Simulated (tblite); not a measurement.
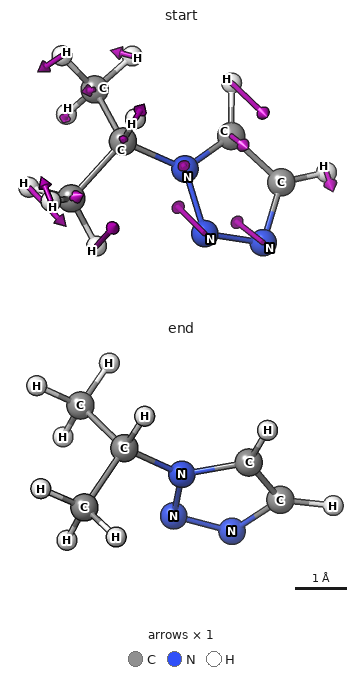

The structure of C5H9N3 before (top) and after (bottom) a relaxation, at one scale. The purple arrows give the displacements, at their true length.

Style: ball-and-stick. Shown at a tilt.

Method: GFN2-xTB geometry optimisation, gas phase in tblite. 

> Describe what moved and what it gained.

Over 166 geometry steps the energy falls by 14.2 kcal/mol. The largest move after the best rigid fit is that of an H atom, 1.97 Å. Largest moves by element: H 1.97 Å, N 1.70 Å, C 0.77 Å. Some distances before and after: N–N 1.337 → 1.278 Å, C–C 1.475 → 1.527 Å, C–H 1.129 → 1.087 Å, C–H 1.107 → 1.086 Å. Among the angles between lasting bonds that change: C–C–H 123.9° → 132.7°, N–C–H 128.4° → 123.1°, N–C–H 126.6° → 121.9°. Among other motions, torsion angles change about C–N by about 85°, C–C by about 55°, C–C by about 25°.

The GFN2-xTB geometry optimisation behind this (17 atoms in its input) took 0.98 s of wall time on one thread of Arm Neoverse V1, with a peak memory of 0.18 GiB. The host was shared with other jobs.
